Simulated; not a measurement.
Geometry relaxation of NaSrBr$_{3}$ (part 1 of 3)

- system: NaSrBr$_{3}$ (P4mm, 5 atoms in the cell)
- method: DFT PBE, scalar-relativistic, plane waves, PAW, no spin polarisation

The structure was built on a prototype by a generator; it need not be a known phase. It belongs to a series of runs on one base structure; here: tetragonal perovskite type (P4mm, No. 99). Figures and captions count atoms from 1; the log counts them from 0 in places.

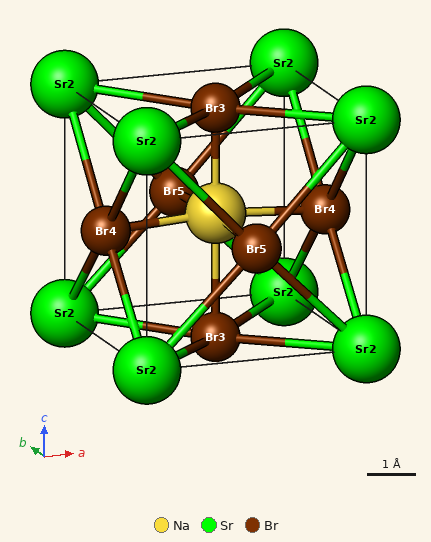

The input geometry (ball-and-stick view of the cell of the calculation, seen slightly off an axis; atoms are numbered from 1 in the order of the input). An atom can appear more than once, as a periodic image.

The input:
```yaml
crystal:
  lattice:
    - [4.9427852797, 0.0, 0.0]
    - [0.0, 4.9427852797, 0.0]
    - [0.0, 0.0, 5.0047249449]
  atoms:
    - { symbol: Na, position: [0.5, 0.5, 0.515] }
    - { symbol: Sr, position: [0.0, 0.0, 0.0] }
    - { symbol: Br, position: [0.5, 0.5, 0.975] }
    - { symbol: Br, position: [0.0, 0.5, 0.485] }
    - { symbol: Br, position: [0.5, 0.0, 0.485] }
basis:
  ecutwfc: 420
kpoints:
  mp_grid: { grid: [4, 4, 4] }
hamiltonian:
  xc: pbe
scf:
  occupations: { method: gaussian, width: 0.1 }
  lower_state_search: "off"
output:
  forces: true
  stress: true
  eigenvalues: true
relax:
  adjacent_minimum: "off"
  f_tol: 0.04
  max_steps: 70
  cell: { stress_tol: 0.4 }
```

Machine: 1 thread of Arm Neoverse V1, 24 GiB of memory available, shared host.

Launched with:
```bash
dft run input.yaml --threads 1 --pin off --max-ram 2560MiB --backend cpu --events-out ev --progress --plain --runs-dir out
```

The program's output:
```
Engine: dft, aarch64-unknown-linux-gnu
Pseudopotentials: kind: paw
Pseudopotential: Na, paw, valence charge 9, recommended cutoff 420 eV (normal), Na.paw
Pseudopotential: Sr, paw, valence charge 10, recommended cutoff 420 eV (normal), Sr.paw
Pseudopotential: Br, paw, valence charge 7, recommended cutoff 420 eV (normal), Br.paw
Functional definition: PBE
  parameter kappa = 0.804
  parameter beta = 0.06672455060314922
  exchange = pbe_x(kappa = kappa, mu = beta*pi^2/3)
  correlation = pbe_c(beta = beta)
Crystal: 5 atoms, lattice volume = 122.271 Å³
Basis set: ecut = 420 eV, 2405 PW (Γ), exchange–correlation on 72×72×72 points (8 copies of the dense FFT grid, shifted against one another)
Bands: 25, of which v1, the nominal top of the filled ones, is band 20 counted from 1 (19 counted from 0)
Symmetry: 8 space group operations
Space group: P4mm (ITA 99), of the structure as read, at distance tolerance 5.0e-5 Å
k-points: 18 of 64 (time reversal used)
Non-local potential: Na, projectors of the file, l = 0: 3, l = 1: 2, l = 2: 1
Non-local potential: Sr, projectors of the file, l = 0: 3, l = 1: 2, l = 2: 2
Non-local potential: Br, projectors of the file, l = 0: 2, l = 1: 2, l = 2: 2
PAW form: soft (Blöchl's): semilocal exchange-correlation on the pseudo side does not see the compensation charge
PAW one-centre angular grid: Na, 110 points (default); XC on 64 Gauss nodes
PAW one-centre angular grid: Sr, 110 points (default); XC on 64 Gauss nodes
PAW one-centre angular grid: Br, 110 points (default); XC on 64 Gauss nodes
Initial density: superposition of atomic densities (neutral atoms: chi_scale 0, normalization atom), corrected by the library's trained network
Initial wavefunctions: pseudopotential atomic-orbital guess
Functional: x = pbe(κ = 0.804, μ = 0.2195149727645171), c = pbe(β = 0.06672455060314922)
SCF iter   1: F=—  HF=-13386.938201 eV  |F-HF|=—  |Δ(HF+E_count)|=         —  Δρ=9.45e-4  dr2=3.51e-3  ethr=1.77e-3  ⟨swp⟩=10.8  Hψ=2687  notcnv=0
preconditioner: auto → Resta (q_TF=auto, 2.265 Å⁻¹)  ε∞=3.2  [insulator: Δε(μ)=2.931 eV  Ē_g=12.305 eV  σ=0.100 eV  W_gap=1.00  n_scr=26 (ndim 8)  ℏωp=18.4 eV  f_vac=0.000  D(μ)=0.00/eV (n_scr^D=0)  ε∞_Penn≈3.2]
SCF iter   2: F=—  HF=-13386.939240 eV  |F-HF|=—  |Δ(HF+E_count)|=   1.04e-3  Δρ=4.99e-4  dr2=1.02e-3  ethr=8.79e-6  ⟨swp⟩=3.3  Hψ=1057  notcnv=0
SCF iter   3: F=—  HF=-13386.938986 eV  |F-HF|=—  |Δ(HF+E_count)|=   2.54e-4  Δρ=1.23e-4  dr2=4.40e-5  ethr=2.55e-6  ⟨swp⟩=2.2  Hψ=676  notcnv=0
SCF iter   4: F=—  HF=-13386.938485 eV  |F-HF|=—  |Δ(HF+E_count)|=   5.01e-4  Δρ=3.54e-5  dr2=8.69e-7  ethr=1.10e-7  ⟨swp⟩=2.1  Hψ=774  notcnv=0
iter 5 did not close the SCF: its close was put off for the readings that it lacked (scf_convergence_deferred on its scf_iter line)
SCF iter   5: F=-13386.938485 eV  HF=-13386.938486 eV  |F-HF|=5.24e-8  |Δ(HF+E_count)|=   8.90e-7  Δρ=9.74e-6  dr2=6.19e-8  ethr=2.17e-9  ⟨swp⟩=2.0  Hψ=789  notcnv=0
SCF iter   6: F=-13386.938486 eV  HF=-13386.938486 eV  |F-HF|=3.52e-9  |Δ(HF+E_count)|=   1.68e-8  Δρ=2.22e-6  dr2=3.49e-9  ethr=1.55e-10  ⟨swp⟩=9.0  Hψ=2405  notcnv=0
SCF 1 converged in 6 iterations: F = -13386.938486 eV  dr2 = 3.49e-9
  greatest PAW one-centre occupation: 1.000 electrons in one spin orbital (limit 2), on the Na atom at site 0 (counted from 0), in its partial waves of l = 1
relax step   1: F+E_penalty+E_count = -13386.93848553 eV  Δ(F+E_penalty+E_count) = +0.000e0 eV  max|allowed force component| = 2.385e0 eV/Å  Δτ_max = 0.0000 Å  P = +11.189 GPa  Ω = 122.271 Å³  (6 SCF iters, dr2 threshold 1.00e-7 eV, accepted)
Crystal: 5 atoms, lattice volume = 139.651 Å³
Basis set: ecut = 420 eV, 2777 PW (Γ), exchange–correlation on 72×72×72 points (8 copies of the dense FFT grid, shifted against one another)
Initial density: handed on by an earlier stage of this run
Initial wavefunctions: those handed on with the density
iter 1 solved again at ethr=1.20e-4 eV; its pass at ethr=3.10e-3 eV (dr2=4.81e-2 eV) is discarded
SCF iter   1: F=—  HF=-13387.858708 eV  |F-HF|=—  |Δ(HF+E_count)|=         —  Δρ=4.39e-3  dr2=4.76e-2  ethr=1.20e-4  ⟨swp⟩=2.2  Hψ=2689  notcnv=0
preconditioner: auto → Resta (q_TF=auto, 2.215 Å⁻¹)  ε∞=3.1  [insulator: Δε(μ)=2.834 eV  Ē_g=11.954 eV  σ=0.100 eV  W_gap=1.00  n_scr=26 (ndim 8)  ℏωp=17.2 eV  f_vac=0.008  D(μ)=0.00/eV (n_scr^D=0)  ε∞_Penn≈3.1]
SCF iter   2: F=—  HF=-13387.842510 eV  |F-HF|=—  |Δ(HF+E_count)|=   1.62e-2  Δρ=2.38e-3  dr2=1.49e-2  ethr=1.19e-4  ⟨swp⟩=2.6  Hψ=787  notcnv=0
SCF iter   3: F=—  HF=-13387.837038 eV  |F-HF|=—  |Δ(HF+E_count)|=   5.47e-3  Δρ=6.42e-4  dr2=7.77e-4  ethr=3.73e-5  ⟨swp⟩=2.1  Hψ=805  notcnv=0
SCF iter   4: F=—  HF=-13387.837069 eV  |F-HF|=—  |Δ(HF+E_count)|=   3.09e-5  Δρ=1.87e-4  dr2=3.74e-5  ethr=1.94e-6  ⟨swp⟩=2.1  Hψ=747  notcnv=0
SCF iter   5: F=—  HF=-13387.836660 eV  |F-HF|=—  |Δ(HF+E_count)|=   4.09e-4  Δρ=4.11e-5  dr2=3.07e-6  ethr=9.35e-8  ⟨swp⟩=2.0  Hψ=803  notcnv=0
SCF iter   6: F=-13387.836665 eV  HF=-13387.836665 eV  |F-HF|=2.35e-7  |Δ(HF+E_count)|=   4.35e-6  Δρ=9.32e-6  dr2=2.04e-7  ethr=1.25e-9  ⟨swp⟩=8.7  Hψ=2315  notcnv=0
SCF 2 converged in 6 iterations: F = -13387.836665 eV  dr2 = 2.04e-7
[... from here on the iterations of each SCF are left out, up to the last one ...]
relax step   2: F+E_penalty+E_count = -13387.83666506 eV  Δ(F+E_penalty+E_count) = -8.982e-1 eV  max|allowed force component| = 7.004e-1 eV/Å  Δτ_max = 0.0867 Å  P = +3.806 GPa  Ω = 139.651 Å³  energy of the carried Pulay correction = -1.268e-3 eV  (6 SCF iters, dr2 threshold 5.00e-7 eV, accepted)
Crystal: 5 atoms, lattice volume = 154.976 Å³
Basis set: ecut = 420 eV, 2969 PW (Γ), exchange–correlation on 72×72×72 points (8 copies of the dense FFT grid, shifted against one another)
preconditioner: auto → Resta (q_TF=auto, 2.177 Å⁻¹)  ε∞=3.6  [insulator: Δε(μ)=2.634 eV  Ē_g=8.991 eV  σ=0.100 eV  W_gap=1.00  n_scr=26 (ndim 8)  ℏωp=14.6 eV  f_vac=0.014  D(μ)=0.00/eV (n_scr^D=0)  ε∞_Penn≈3.6]
SCF 3 converged in 6 iterations: F = -13388.030801 eV  dr2 = 2.34e-7
relax step   3: F+E_penalty+E_count = -13388.03080050 eV  Δ(F+E_penalty+E_count) = -1.941e-1 eV  max|allowed force component| = 4.835e-1 eV/Å  Δτ_max = 0.0326 Å  P = +0.391 GPa  Ω = 154.976 Å³  energy of the carried Pulay correction = -2.255e-3 eV  (6 SCF iters, dr2 threshold 5.00e-7 eV, accepted)
Crystal: 5 atoms, lattice volume = 156.896 Å³
Basis set: ecut = 420 eV, 3053 PW (Γ), exchange–correlation on 72×72×72 points (8 copies of the dense FFT grid, shifted against one another)
preconditioner: auto → Resta (q_TF=auto, 2.173 Å⁻¹)  ε∞=3.7  [insulator: Δε(μ)=2.506 eV  Ē_g=8.790 eV  σ=0.100 eV  W_gap=1.00  n_scr=26 (ndim 8)  ℏωp=14.5 eV  f_vac=0.010  D(μ)=0.00/eV (n_scr^D=0)  ε∞_Penn≈3.7]
SCF 4 converged in 6 iterations: F = -13388.072390 eV  dr2 = 3.64e-8
relax step   4: F+E_penalty+E_count = -13388.07238978 eV  Δ(F+E_penalty+E_count) = -4.159e-2 eV  max|allowed force component| = 3.108e-1 eV/Å  Δτ_max = 0.0687 Å  P = +0.078 GPa  Ω = 156.896 Å³  energy of the carried Pulay correction = -2.372e-3 eV  (6 SCF iters, dr2 threshold 5.00e-7 eV, accepted)
Crystal: 5 atoms, lattice volume = 158.321 Å³
Basis set: ecut = 420 eV, 3071 PW (Γ), exchange–correlation on 72×72×72 points (8 copies of the dense FFT grid, shifted against one another)
preconditioner: auto → Resta (q_TF=auto, 2.169 Å⁻¹)  ε∞=3.7  [insulator: Δε(μ)=2.622 eV  Ē_g=8.839 eV  σ=0.100 eV  W_gap=1.00  n_scr=26 (ndim 8)  ℏωp=14.5 eV  f_vac=0.025  D(μ)=0.00/eV (n_scr^D=0)  ε∞_Penn≈3.7]
SCF 5 converged in 6 iterations: F = -13388.190729 eV  dr2 = 2.40e-7
relax step   5: F+E_penalty+E_count = -13388.19072909 eV  Δ(F+E_penalty+E_count) = -1.183e-1 eV  max|allowed force component| = 5.584e-1 eV/Å  Δτ_max = 0.1956 Å  P = +0.177 GPa  Ω = 158.321 Å³  energy of the carried Pulay correction = -2.457e-3 eV  (6 SCF iters, dr2 threshold 5.00e-7 eV, accepted)
Crystal: 5 atoms, lattice volume = 165.465 Å³
Basis set: ecut = 420 eV, 3231 PW (Γ), exchange–correlation on 72×72×72 points (8 copies of the dense FFT grid, shifted against one another)
preconditioner: auto → Resta (q_TF=auto, 2.153 Å⁻¹)  ε∞=3.5  [insulator: Δε(μ)=2.794 eV  Ē_g=8.940 eV  σ=0.100 eV  W_gap=1.00  n_scr=26 (ndim 8)  ℏωp=14.1 eV  f_vac=0.081  D(μ)=0.00/eV (n_scr^D=0)  ε∞_Penn≈3.5]
SCF 6 converged in 6 iterations: F = -13388.367703 eV  dr2 = 3.78e-7
relax step   6: F+E_penalty+E_count = -13388.36770317 eV  Δ(F+E_penalty+E_count) = -1.770e-1 eV  max|allowed force component| = 6.544e-1 eV/Å  Δτ_max = 0.2000 Å  P = -0.277 GPa  Ω = 165.465 Å³  energy of the carried Pulay correction = -2.871e-3 eV  (6 SCF iters, dr2 threshold 5.00e-7 eV, accepted)
Crystal: 5 atoms, lattice volume = 165.047 Å³
Basis set: ecut = 420 eV, 3215 PW (Γ), exchange–correlation on 72×72×72 points (8 copies of the dense FFT grid, shifted against one another)
preconditioner: auto → Resta (q_TF=auto, 2.154 Å⁻¹)  ε∞=3.4  [insulator: Δε(μ)=2.875 eV  Ē_g=9.131 eV  σ=0.100 eV  W_gap=1.00  n_scr=26 (ndim 8)  ℏωp=14.2 eV  f_vac=0.103  D(μ)=0.00/eV (n_scr^D=0)  ε∞_Penn≈3.4]
SCF 7 converged in 6 iterations: F = -13388.502040 eV  dr2 = 3.41e-7
relax step   7: F+E_penalty+E_count = -13388.50203966 eV  Δ(F+E_penalty+E_count) = -1.343e-1 eV  max|allowed force component| = 5.853e-1 eV/Å  Δτ_max = 0.1933 Å  P = +0.647 GPa  Ω = 165.047 Å³  energy of the carried Pulay correction = -2.848e-3 eV  (6 SCF iters, dr2 threshold 5.00e-7 eV, accepted)
Crystal: 5 atoms, lattice volume = 167.658 Å³
Basis set: ecut = 420 eV, 3279 PW (Γ), exchange–correlation on 72×72×72 points (8 copies of the dense FFT grid, shifted against one another)
preconditioner: auto → Resta (q_TF=auto, 2.149 Å⁻¹)  ε∞=3.3  [insulator: Δε(μ)=3.033 eV  Ē_g=9.353 eV  σ=0.100 eV  W_gap=1.00  n_scr=26 (ndim 8)  ℏωp=14.0 eV  f_vac=0.125  D(μ)=0.00/eV (n_scr^D=0)  ε∞_Penn≈3.3]
SCF 8 converged in 6 iterations: F = -13388.584280 eV  dr2 = 2.91e-7
relax step   8: F+E_penalty+E_count = -13388.58427974 eV  Δ(F+E_penalty+E_count) = -8.224e-2 eV  max|allowed force component| = 2.461e-1 eV/Å  Δτ_max = 0.1952 Å  P = +1.151 GPa  Ω = 167.658 Å³  energy of the carried Pulay correction = -2.995e-3 eV  (6 SCF iters, dr2 threshold 5.00e-7 eV, accepted)
Crystal: 5 atoms, lattice volume = 176.888 Å³
Basis set: ecut = 420 eV, 3471 PW (Γ), exchange–correlation on 72×72×72 points (8 copies of the dense FFT grid, shifted against one another)
preconditioner: auto → Resta (q_TF=auto, 2.130 Å⁻¹)  ε∞=3.1  [insulator: Δε(μ)=3.099 eV  Ē_g=9.363 eV  σ=0.100 eV  W_gap=1.00  n_scr=26 (ndim 8)  ℏωp=13.7 eV  f_vac=0.149  D(μ)=0.00/eV (n_scr^D=0)  ε∞_Penn≈3.1]
SCF 9 converged in 6 iterations: F = -13388.653316 eV  dr2 = 3.92e-7
relax step   9: F+E_penalty+E_count = -13388.65331584 eV  Δ(F+E_penalty+E_count) = -6.904e-2 eV  max|allowed force component| = 1.809e-1 eV/Å  Δτ_max = 0.0731 Å  P = +0.158 GPa  Ω = 176.888 Å³  energy of the carried Pulay correction = -3.494e-3 eV  (6 SCF iters, dr2 threshold 5.00e-7 eV, accepted)
Crystal: 5 atoms, lattice volume = 178.718 Å³
Basis set: ecut = 420 eV, 3505 PW (Γ), exchange–correlation on 72×72×72 points (8 copies of the dense FFT grid, shifted against one another)
preconditioner: auto → Resta (q_TF=auto, 2.126 Å⁻¹)  ε∞=3.1  [insulator: Δε(μ)=3.169 eV  Ē_g=9.343 eV  σ=0.100 eV  W_gap=1.00  n_scr=28 (ndim 8)  ℏωp=13.6 eV  f_vac=0.149  D(μ)=0.00/eV (n_scr^D=0)  ε∞_Penn≈3.1]
SCF 10 converged in 6 iterations: F = -13388.691638 eV  dr2 = 4.04e-7
relax step  10: F+E_penalty+E_count = -13388.69163842 eV  Δ(F+E_penalty+E_count) = -3.832e-2 eV  max|allowed force component| = 9.745e-2 eV/Å  Δτ_max = 0.1467 Å  P = +0.052 GPa  Ω = 178.718 Å³  energy of the carried Pulay correction = -3.590e-3 eV  (6 SCF iters, dr2 threshold 5.00e-7 eV, accepted)
Crystal: 5 atoms, lattice volume = 178.552 Å³
Basis set: ecut = 420 eV, 3501 PW (Γ), exchange–correlation on 72×72×72 points (8 copies of the dense FFT grid, shifted against one another)
preconditioner: auto → Resta (q_TF=auto, 2.126 Å⁻¹)  ε∞=3.1  [insulator: Δε(μ)=3.220 eV  Ē_g=9.353 eV  σ=0.100 eV  W_gap=1.00  n_scr=28 (ndim 8)  ℏωp=13.6 eV  f_vac=0.146  D(μ)=0.00/eV (n_scr^D=0)  ε∞_Penn≈3.1]
SCF 11 converged in 6 iterations: F = -13388.703719 eV  dr2 = 6.17e-8
relax step  11: F+E_penalty+E_count = -13388.70371918 eV  Δ(F+E_penalty+E_count) = -1.208e-2 eV  max|allowed force component| = 4.922e-2 eV/Å  Δτ_max = 0.0897 Å  P = -0.047 GPa  Ω = 178.552 Å³  energy of the carried Pulay correction = -3.581e-3 eV  (6 SCF iters, dr2 threshold 5.00e-7 eV, accepted)
Crystal: 5 atoms, lattice volume = 178.325 Å³
Basis set: ecut = 420 eV, 3477 PW (Γ), exchange–correlation on 72×72×72 points (8 copies of the dense FFT grid, shifted against one another)
preconditioner: auto → Resta (q_TF=auto, 2.127 Å⁻¹)  ε∞=3.1  [insulator: Δε(μ)=3.302 eV  Ē_g=9.414 eV  σ=0.100 eV  W_gap=1.00  n_scr=28 (ndim 8)  ℏωp=13.6 eV  f_vac=0.149  D(μ)=0.00/eV (n_scr^D=0)  ε∞_Penn≈3.1]
SCF 12 converged in 5 iterations: F = -13388.706014 eV  dr2 = 8.52e-8
relax step  12: F+E_penalty+E_count = -13388.70601397 eV  Δ(F+E_penalty+E_count) = -2.295e-3 eV  max|allowed force component| = 1.232e-2 eV/Å  Δτ_max = 0.0244 Å  P = -0.012 GPa  Ω = 178.325 Å³  energy of the carried Pulay correction = -3.570e-3 eV  (5 SCF iters, dr2 threshold 1.51e-7 eV, accepted)
Basis set: ecut = 420 eV, 3477 PW (Γ), exchange–correlation on 72×72×90 points (8 copies of the dense FFT grid, shifted against one another)
Initial wavefunctions: pseudopotential atomic-orbital guess (no wavefunctions were taken with the density)
preconditioner: auto → Resta (q_TF=auto, 2.127 Å⁻¹)  ε∞=3.1  [insulator: Δε(μ)=3.274 eV  Ē_g=9.413 eV  σ=0.100 eV  W_gap=1.00  n_scr=28 (ndim 8)  ℏωp=13.6 eV  f_vac=0.149  D(μ)=0.00/eV (n_scr^D=0)  ε∞_Penn≈3.1]
SCF 13 converged in 6 iterations: F = -13388.780531 eV  dr2 = 8.45e-10
relax step  13: F+E_penalty+E_count = -13388.78053133 eV  Δ(F+E_penalty+E_count) = -7.452e-2 eV  max|allowed force component| = 1.087e-2 eV/Å  Δτ_max = 0.0000 Å  P = +0.601 GPa  Ω = 178.325 Å³  stress off target by 1.34e0 GPa  SCF on the basis re-selected at this cell (its energy is not comparable with the rows above)  (6 SCF iters)
basis re-selected at this cell: Δ(F+E_penalty+E_count) = -7.452e-2 eV, ΔP = +0.613 GPa vs the last step (what re-selecting the basis moved, of the pressure what is left beyond the Pulay correction that the steps carried, after the strain that the cell walked since its last selection, with what the two solves' SCF thresholds leave and, on support functions, any second-order correction that the steps lacked; it is no measure of the basis error at this ecutwfc). The dense FFT grid was sized anew with the basis: this SCF ran on 36×36×45 points, the steps before it on 36×36×36, so part of this shift can come from that change (see relax.cell in the input reference). This SCF's stress stands 1.34e0 GPa from its target on what of the cell is left free (relax.cell.stress_tol is 4.00e-1 GPa) and its largest allowed force component is 1.09e-2 eV/Å (relax.f_tol is 4.00e-2 eV/Å): not within both, so this SCF does not close the relaxation
Crystal: 5 atoms, lattice volume = 182.019 Å³
Basis set: ecut = 420 eV, 3541 PW (Γ), exchange–correlation on 72×72×90 points (8 copies of the dense FFT grid, shifted against one another)
preconditioner: auto → Resta (q_TF=auto, 2.119 Å⁻¹)  ε∞=2.6  [insulator: Δε(μ)=3.378 eV  Ē_g=11.947 eV  σ=0.100 eV  W_gap=1.00  n_scr=28 (ndim 8)  ℏωp=15.1 eV  f_vac=0.166  D(μ)=0.00/eV (n_scr^D=0)  ε∞_Penn≈2.6]
SCF 14 converged in 6 iterations: F = -13388.826967 eV  dr2 = 1.11e-7
relax step  14: F+E_penalty+E_count = -13388.82696736 eV  Δ(F+E_penalty+E_count) = -4.644e-2 eV  max|allowed force component| = 1.024e-1 eV/Å  Δτ_max = 0.0864 Å  P = +0.607 GPa  Ω = 182.019 Å³  energy of the carried Pulay correction = -1.540e-4 eV  (6 SCF iters, dr2 threshold 5.00e-7 eV, accepted)
Crystal: 5 atoms, lattice volume = 186.853 Å³
Basis set: ecut = 420 eV, 3639 PW (Γ), exchange–correlation on 72×72×90 points (8 copies of the dense FFT grid, shifted against one another)
preconditioner: auto → Resta (q_TF=auto, 2.110 Å⁻¹)  ε∞=3.0  [insulator: Δε(μ)=3.329 eV  Ē_g=9.465 eV  σ=0.100 eV  W_gap=1.00  n_scr=28 (ndim 8)  ℏωp=13.3 eV  f_vac=0.170  D(μ)=0.00/eV (n_scr^D=0)  ε∞_Penn≈3.0]
SCF 15 converged in 6 iterations: F = -13388.867912 eV  dr2 = 7.48e-8
relax step  15: F+E_penalty+E_count = -13388.86791202 eV  Δ(F+E_penalty+E_count) = -4.094e-2 eV  max|allowed force component| = 1.461e-1 eV/Å  Δτ_max = 0.0603 Å  P = +0.157 GPa  Ω = 186.853 Å³  energy of the carried Pulay correction = -3.869e-4 eV  (6 SCF iters, dr2 threshold 5.00e-7 eV, accepted)
Crystal: 5 atoms, lattice volume = 189.430 Å³
Basis set: ecut = 420 eV, 3727 PW (Γ), exchange–correlation on 72×72×90 points (8 copies of the dense FFT grid, shifted against one another)
preconditioner: auto → Resta (q_TF=auto, 2.105 Å⁻¹)  ε∞=2.9  [insulator: Δε(μ)=3.185 eV  Ē_g=9.468 eV  σ=0.100 eV  W_gap=1.00  n_scr=28 (ndim 8)  ℏωp=13.2 eV  f_vac=0.181  D(μ)=0.00/eV (n_scr^D=0)  ε∞_Penn≈2.9]
SCF 16 converged in 5 iterations: F = -13388.896141 eV  dr2 = 4.52e-7
relax step  16: F+E_penalty+E_count = -13388.89614148 eV  Δ(F+E_penalty+E_count) = -2.823e-2 eV  max|allowed force component| = 2.908e-2 eV/Å  Δτ_max = 0.0442 Å  P = +0.153 GPa  Ω = 189.430 Å³  energy of the carried Pulay correction = -5.242e-4 eV  (5 SCF iters, dr2 threshold 5.00e-7 eV, accepted)
Crystal: 5 atoms, lattice volume = 194.783 Å³
Basis set: ecut = 420 eV, 3793 PW (Γ), exchange–correlation on 72×72×90 points (8 copies of the dense FFT grid, shifted against one another)
preconditioner: auto → Resta (q_TF=auto, 2.096 Å⁻¹)  ε∞=2.9  [insulator: Δε(μ)=3.277 eV  Ē_g=9.512 eV  σ=0.100 eV  W_gap=1.00  n_scr=28 (ndim 8)  ℏωp=13.0 eV  f_vac=0.193  D(μ)=0.00/eV (n_scr^D=0)  ε∞_Penn≈2.9  vacuum switching on, ρ_ref=6.6e-3 e/Å³]
SCF 17 converged in 6 iterations: F = -13388.897972 eV  dr2 = 3.33e-8
relax step  17: F+E_penalty+E_count = -13388.89797210 eV  Δ(F+E_penalty+E_count) = -1.831e-3 eV  max|allowed force component| = 6.280e-2 eV/Å  Δτ_max = 0.0367 Å  P = -0.096 GPa  Ω = 194.783 Å³  energy of the carried Pulay correction = -8.504e-4 eV  (6 SCF iters, dr2 threshold 4.68e-7 eV, accepted)
Crystal: 5 atoms, lattice volume = 191.183 Å³
Basis set: ecut = 420 eV, 3745 PW (Γ), exchange–correlation on 72×72×90 points (8 copies of the dense FFT grid, shifted against one another)
preconditioner: auto → Resta (q_TF=auto, 2.102 Å⁻¹)  ε∞=3.0  [insulator: Δε(μ)=2.813 eV  Ē_g=9.367 eV  σ=0.100 eV  W_gap=1.00  n_scr=28 (ndim 8)  ℏωp=13.2 eV  f_vac=0.174  D(μ)=0.00/eV (n_scr^D=0)  ε∞_Penn≈3.0]
SCF 18 converged in 7 iterations: F = -13388.891780 eV  dr2 = 2.97e-8
relax step  18: F+E_penalty+E_count = -13388.89177966 eV  Δ(F+E_penalty+E_count) = +6.192e-3 eV  max|allowed force component| = 2.007e-1 eV/Å  Δτ_max = 0.0631 Å  P = -0.133 GPa  Ω = 191.183 Å³  energy of the carried Pulay correction = -6.226e-4 eV  (7 SCF iters, dr2 threshold 2.46e-7 eV, rejected (line search))
```

The PBE cell relaxation behind this (5 atoms in its input) took 2.3 min (wall time) on one thread of Arm Neoverse V1. The machine was shared, and the program was a development build.
